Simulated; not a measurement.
# Run report: SmSb, single-point calculation

The run: single-point calculation of SmSb (Pm-3m, 4 atoms in the cell). Method and program: DFT PBE+U, scalar-relativistic, plane waves, PAW, Ueff = 6 eV on Sm f.

The structure was built on a prototype by a generator; it need not be a known phase. The run did not end well. Figures and captions count atoms from 1; the log counts them from 0 in places.

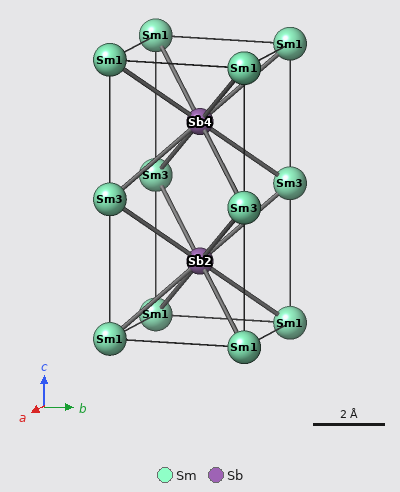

*The structure as given in the input (ball-and-stick view of the cell of the calculation, seen slightly off an axis; atoms are numbered from 1 in the order of the input). An atom can appear more than once, as a periodic image.*

Near neighbours in the periodic cell (some may lie outside the picture): Sm has 8 Sb at 3.47 Å; Sb has 8 Sm at 3.47 Å.

Input:
```yaml
crystal:
  lattice:
    - [4.012180757, 0.0, 0.0]
    - [0.0, 4.012180757, 0.0]
    - [0.0, 0.0, 8.0243615139]
  atoms:
    - { symbol: Sm, position: [0.0, 0.0, 0.0], spin: 6.56 }
    - { symbol: Sb, position: [0.5, 0.5, 0.25] }
    - { symbol: Sm, position: [0.0, 0.0, 0.5], spin: -6.56 }
    - { symbol: Sb, position: [0.5, 0.5, 0.75] }
basis:
  ecutwfc: 420
  ecutrho_ratio: 4
kpoints:
  mp_grid: { grid: [8, 8, 4] }
hamiltonian:
  xc: pbe
  hubbard: { sites: [{ species: Sm, l: f, u_eff: 6.0 }] }
scf:
  occupations: { method: gaussian, width: 0.05 }
  lower_state_search: "off"
  n_extra_bands: 28
output:
  forces: true
  stress: true
  eigenvalues: true
  populations: true
  hubbard: { sites: [{ species: Sm, l: f }] }
  dos: { projected: true, de: 0.02, nscf_kmesh: { grid: [12, 12, 6] } }
  bader: true
  write_density: true
  write_potential: true
  elf: true
  volumetric_format: npy
magnetization:
  spin_polarized: true
checkpoint:
  read: start.run
  write: ck
  compress: false
  write_wavefunctions: false
  write_every: 100000
```

Command:
```bash
dft run input.yaml --threads 2 --pin off --max-ram 2662MiB --backend cpu --events-out ev --progress --plain --runs-dir out
```

The program's output:
```
Warning: checkpoint.read: spin seed differs: saved 89e9c14eb9fb…, current 476dee584bd9…; the loaded state replaces the seed-built initial guess (but the starting_ns of a DFT+U solve that opens without the state's occupation matrices), so the run may converge into the producing seed's basin, or, where the symmetry group that follows from this deck's starting moments and starting_ns does not hold the saved magnetisation, lose that magnetisation at its first build. Where atoms have moved since the state was saved, this difference can also decide whether moments are moved with them. A self-consistent run of this deck without the state starts from its starting moments and, under a DFT+U term, its starting_ns
Sm: projections on atomic orbitals take those of the free atom [Kr 4d10] 4f6 5s2 5p6 5d0 6s2, of charge +0.00 (hamiltonian.pseudopotentials.projection_atoms); the dataset's partial waves leave at most 1.0e-3 of an orbital's norm unspanned inside its sphere
Sb: projections on atomic orbitals take those of the free atom [Kr] 4d10 5s2 5p3, of charge +0.00 (hamiltonian.pseudopotentials.projection_atoms); the dataset's partial waves leave at most 3.6e-6 of an orbital's norm unspanned inside its sphere
scf.n_extra_bands = 28 over 31 filled bands (N_el = 62.0): the run solves 59 bands
Engine: dft, aarch64-unknown-linux-gnu
Pseudopotentials: kind: paw
Pseudopotential: Sm, paw, valence charge 16, recommended cutoff 420 eV (normal), Sm.paw
Pseudopotential: Sb, paw, valence charge 15, recommended cutoff 420 eV (normal), Sb.paw
Functional definition: PBE
  parameter kappa = 0.804
  parameter beta = 0.06672455060314922
  exchange = pbe_x(kappa = kappa, mu = beta*pi^2/3)
  correlation = pbe_c(beta = beta)
Crystal: 4 atoms, lattice volume = 129.173 Å³
Basis set: ecut = 420 eV, 2475 PW (Γ), exchange–correlation on 54×54×108 points (8 copies of the dense FFT grid, shifted against one another)
Bands: 59, of which v1, the nominal top of the filled ones, is band 31 counted from 1 (30 counted from 0)
Symmetry: 8 space group operations
k-points: 75 of 256
Non-local potential: Sm, projectors of the file, l = 0: 3, l = 1: 2, l = 2: 2, l = 3: 3
Non-local potential: Sb, projectors of the file, l = 0: 2, l = 1: 2, l = 2: 2, l = 3: 2
PAW form: soft (Blöchl's): semilocal exchange-correlation on the pseudo side does not see the compensation charge
PAW one-centre angular grid: Sm, 590 points (default); XC on 64 Gauss nodes
PAW one-centre angular grid: Sb, 590 points (default); XC on 64 Gauss nodes
Initial density: read from a saved state, or passed on in memory by an earlier SCF of this step, an earlier step, the calling program or the single point that the run made first
Stability of the state it starts from, as read at its close in the collinear treatment: not read, because at the end of the SCF the Hubbard occupations were still held fixed (held_rows); its run was given moments
Starting moments: Σ|m| = 13.12 μB on 2 of 4 sites; this step starts from the density that it was given
Initial wavefunctions: pseudopotential atomic-orbital guess
Functional: x = pbe(κ = 0.804, μ = 0.2195149727645171), c = pbe(β = 0.06672455060314922)
iter 1 solved again at ethr=2.19e-7 eV; its pass at ethr=3.10e-3 eV (dr2=1.36e-4 eV) is discarded
SCF iter   1: F=—  HF=-29460.452370 eV  |F-HF|=—  |Δ(HF+E_count)|=         —  Δρ=6.57e-7 (↑6.46e-7 ↓6.57e-7)  dr2=1.00e-9  dr2_m=1.36e-11  M=-0.000 μB ∫|m|=12.428 μB  β_m=0.30  ethr=2.19e-7  ⟨swp⟩=4.0  Hψ=64021  notcnv=0
eigensolver tolerance schedule: the retry pair's looser diagonalisation over-reported the residual by 135757.79 of it (diagonalisation noise at an unbounded share of the residual, at the tolerance the schedule requests for it); recorded, not acted on — ethr = c·dr2/N_el stays at c = 1.0e-1
preconditioner: auto → Kerker (q_TF=auto, 2.414 Å⁻¹)  [metal: Δε(μ)=0.018 eV  Ē_g=13.924 eV  σ=0.050 eV  W_gap=0.20  n_scr=38 (ndim 8)  ℏωp=20.1 eV  f_vac=0.000  D(μ)=3.54/eV (n_scr^D=28)]
spin=Collinear: Kerker preconditioning applied to the charge; magnetization (m = ρ↑ − ρ↓) channel mixes plain (no charge-response kernel on spin).
SCF iter   2: F=—  HF=-29460.452370 eV  |F-HF|=—  |Δ(HF+E_count)|=   1.56e-7  Δρ=2.15e-7 (↑2.10e-7 ↓2.15e-7)  dr2=9.13e-11  dr2_m=1.47e-12  M=-0.000 μB ∫|m|=12.428 μB  β_m=0.27  ethr=1.62e-12  ⟨swp⟩=13.5  Hψ=58900  notcnv=0
SCF iter   3: F=-29460.452370 eV  HF=-29460.452370 eV  |F-HF|=1.82e-11  |Δ(HF+E_count)|=  2.91e-11  Δρ=1.53e-7 (↑1.51e-7 ↓1.53e-7)  dr2=4.42e-11  dr2_m=8.75e-13  M=-0.000 μB ∫|m|=12.428 μB  ethr=1.00e-12  ⟨swp⟩=4.0  Hψ=31434  notcnv=0
SCF 1 converged in 3 iterations: F = -29460.452370 eV  dr2 = 4.42e-11
  greatest PAW one-centre occupation: 0.995 electrons in one spin orbital (limit 2), on the Sb atom at site 3 (counted from 0), in its partial waves of l = 2
NSCF: frozen V_eff on 196 k-points
WARN: the run was ended behind the SCF: a stop ahead of an NSCF pass. The result of record stands; what else was asked for is given out only as far as it was finished by then, or is formed of that. The run will not end as completed
SCF converged after 3 iterations
Magnetization: -0.0000 μB (31.0000 up, 31.0000 down)
Absolute magnetization: 12.4300 μB (∫|ρ↑−ρ↓|, with the PAW one-centre terms)
Spin contamination: 6.1049 ħ² per cell (⟨S²⟩ above its minimum at these occupations)
Per-site moments (μB) at R_I (Å): [(5.963082374107904, 1.4332933148005917), (3.4459796307325647e-9, 1.4332933148005917), (-5.963082391729215, 1.4332933148005917), (3.445980160925167e-9, 1.4332933148005917)]
Free energy (F): -29460.452370 eV
Harris-Foulkes:  -29460.452370 eV  (|F-HF|=1.82e-11)
Internal energy: -29460.447947 eV  (E = F + TS)
E sigma→0 (E₀):  -29460.450158 eV
Entropy (-TS):   -0.004423 eV (-1.106 meV/atom)
Fermi energy:    10.370647 eV
--- Per-component energies (eV) ---
  E_band       = -358.220753
  E_kinetic    = 1071.921178
  E_local      = -6197.700235  (includes V_loc(G=0)·N_el)
  E_nonlocal   = 1558.586999
  E_hartree    = 2629.471377
  E_xc         = -623.084391
  E_vxc        = -569.655660  (∫ρ·V_xc dr)
  E_hubbard    = 0.358670  (on-site DFT+U / exact-exchange correction)
  E_vhub       = -35.075575  (the Hubbard potential's part of the band-sum identity)
  E_paw        = -21620.469307  (= ΣΔE_a)
  E_vpaw       = -1445.239864  (= ΣTr[D̂ρ^β])
  E_aug_tail   = -0.000003  (compensation charges beyond the density's cutoff)
  E_ewald      = -6279.532234
  E_smearing   = -0.004423  (= −TS)
  E_closure    = -0.000000  (closes the sum)
  Σ components = -29460.452370   (vs F -29460.452370, Δ=0.00e0)
--- Forces (eV/Å), atoms counted from 1 ---
  atom   1  Sm     0.00000000     0.00000000     0.00000000
  atom   2  Sb     0.00000000     0.00000000     0.00000002
  atom   3  Sm    -0.00000000     0.00000000     0.00000000
  atom   4  Sb     0.00000000     0.00000000    -0.00000002
  max |Σ_I F_I| component: 3.31e-24 eV/Å
--- Stress (GPa, compression-positive) ---
       -0.101333       0.000000       0.000000
        0.000000      -0.196114       0.000000
        0.000000       0.000000       0.077064
  P = ⅓ Tr σ = -0.0735 GPa (-0.735 kbar)
--- Band table (eV; the first three rows and the last of 150) ---
  k-point 0 ↑: bands = ["-28.6919", "-25.9845", "-17.8631", "-17.8624", "-17.8604", "-17.8602", "-17.8599", "-17.8593", "-17.8560", "-17.8555", "-17.8546", "-17.8445", "-8.4705", "-8.3188", "-8.3181", "-6.4338", "-6.2432", "-6.2420", "0.7324", "1.8535", "6.4198", "8.3827", "8.4128", "8.5995", "8.6807", "8.7673", "8.7883", "10.2404", "10.2470", "10.8379", "10.9494", "11.0689", "11.0787", "11.1061", "12.0320", "13.5001", "14.7500", "14.9133", "15.0094", "15.0356", "15.7104", "15.7138", "15.8502", "16.0198", "17.0132", "17.1077", "17.5208", "17.8947", "18.2543", "18.4070", "18.5584", "18.7049", "18.7100", "18.7770", "19.1742", "19.1900", "19.4819", "19.5212", "22.2109"]
  k-point 1 ↑: bands = ["-28.6919", "-25.9846", "-17.8627", "-17.8620", "-17.8604", "-17.8604", "-17.8602", "-17.8597", "-17.8558", "-17.8555", "-17.8533", "-17.8460", "-8.4667", "-8.3188", "-8.3181", "-6.4417", "-6.2433", "-6.2421", "0.8658", "1.6437", "6.8644", "8.3601", "8.4102", "8.5995", "8.6761", "8.7611", "8.7860", "9.6591", "10.3476", "10.3486", "10.8959", "10.9613", "10.9822", "11.8506", "11.9189", "14.3202", "14.4417", "14.7592", "14.8884", "15.1367", "15.1442", "15.6970", "16.0884", "16.4403", "16.4521", "16.5376", "17.6785", "18.2738", "18.4013", "18.5631", "18.6780", "18.6940", "18.7533", "19.2265", "19.3941", "19.4841", "19.5171", "19.8711", "22.2110"]
  k-point 2 ↑: bands = ["-28.6918", "-25.9847", "-17.8617", "-17.8614", "-17.8610", "-17.8608", "-17.8604", "-17.8602", "-17.8558", "-17.8555", "-17.8497", "-17.8496", "-8.4628", "-8.3188", "-8.3181", "-6.4495", "-6.2434", "-6.2422", "1.2194", "1.2201", "7.8689", "7.9567", "8.4076", "8.5995", "8.6152", "8.7552", "8.7697", "8.7839", "10.5209", "10.5323", "10.7731", "10.7808", "10.9672", "11.7740", "12.6350", "13.2208", "14.7688", "14.8860", "15.2885", "15.3180", "15.4946", "15.6799", "15.8774", "16.0360", "16.1324", "16.8405", "17.3290", "17.7189", "18.5678", "18.5749", "18.7193", "18.7948", "18.8439", "19.1582", "20.5949", "20.6155", "20.7675", "20.8724", "20.9215"]
  k-point 74 ↓: bands = ["-28.6716", "-25.9594", "-17.8661", "-17.8660", "-17.8644", "-17.8643", "-17.8638", "-17.8637", "-17.8441", "-17.8441", "-17.8396", "-17.8396", "-8.5191", "-8.5191", "-8.3897", "-6.4906", "-6.4898", "-6.3432", "2.3554", "2.3810", "7.7502", "7.8122", "7.8139", "7.8191", "8.2865", "8.4445", "8.4917", "8.8026", "8.8532", "8.9238", "9.0046", "9.5578", "11.8984", "12.2547", "13.7750", "13.7984", "13.8934", "13.9603", "14.9768", "16.2309", "16.2742", "16.6392", "16.9735", "17.4975", "17.6811", "17.7343", "18.0912", "18.2308", "18.7183", "18.7371", "18.7644", "18.7936", "18.8444", "18.8636", "19.1778", "19.2095", "21.0330", "21.0548", "21.8339"]
Occupation matrices written to [file]
Error: SIGTERM received: cancelled by the caller ahead of an NSCF pass, in an analysis behind the self-consistent cycle: that cycle's result was reported, and what else the deck asks for behind it is given out only as far as it was finished by then, or is formed of that: a resume of the run directory makes the rest
```

What the run reported:

```tsv
quantity	value
outcome	stopped at the time limit
space group (tolerance 0.01 Å)	Pm-3m (221)
electrons treated	62
free energy	−29460.4524 eV
Fermi energy	10.371 eV
net moment of the cell	0.00 μB
integrated absolute moment	12.43 μB
pressure	−0.07 GPa
largest force (length of the vector)	under 0.001 eV/Å
hardware	2 threads of Arm Neoverse V2, 24 GiB of memory available, shared host
wall time	43 s (CPU time 85 s)
peak memory	2.2 GiB
```

Diagnosis:

The run was cut off by its time limit, so the output is incomplete. Warnings of the run: an analysis step after the SCF failed; the state was not tested for a lower one.
